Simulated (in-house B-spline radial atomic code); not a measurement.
The plutonium ion Pu⁷⁶⁺ in the configuration [Ne] 3s1 3p6 6d1 (open shells shared over both j by 2j + 1). Computed with an in-house B-spline radial code: Dirac-Hartree-Fock, average of configuration, Fermi nucleus, basis-set limit.

Wanted: the large and small radial components of the 3s1/2 spinor.

The spinor has κ = −1: the large component has l = 0 and 2 radial nodes (r = 0.0151 and 0.0652 bohr), the small one has l = 1. The small component carries 1.2 % of the norm; ⟨r⟩ = 0.134 bohr and the eigenvalue is −11.84 keV.

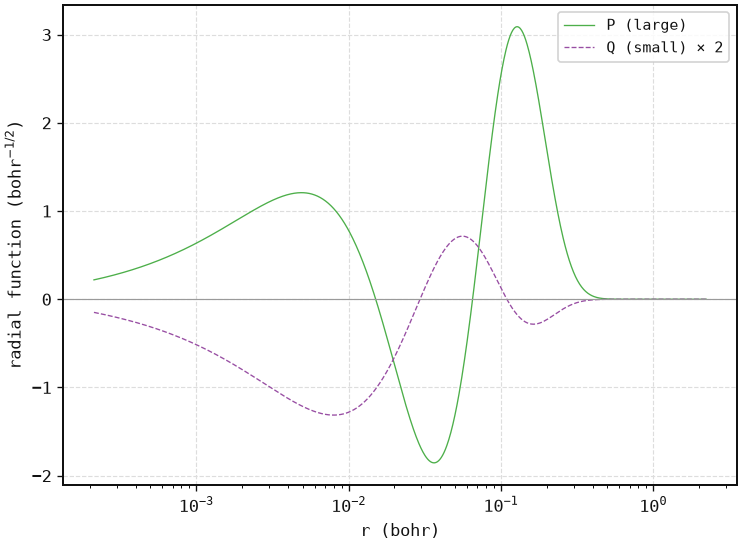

Timing: the calculation behind this took 0.68 s on one thread (processor not recorded).
